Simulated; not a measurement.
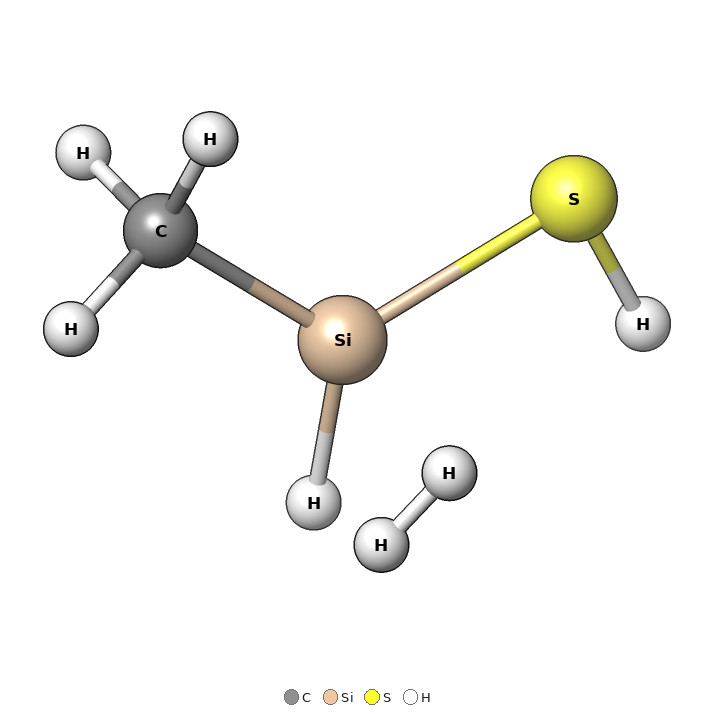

Charge +1, singlet. Computed geometry: PBE0-D4/def2-TZVP optimisation. No frequency run is at hand to confirm it as a minimum. Properties computed with RKS PBE0-D4/def2-TZVPP.

What does the calculation give?

The species is CH₇SSi⁺.
- HOMO energy (Kohn–Sham orbital): −13.68 eV
- LUMO energy (Kohn–Sham orbital): −6.97 eV
- HOMO–LUMO gap: 6.71 eV
- dispersion correction: −14.5 kJ/mol

The PBE0-D4/def2-TZVPP run behind this (10 atoms in its input) took 6 s on 2 threads of Arm Neoverse N1. The host was shared with other jobs. The program was a development build.
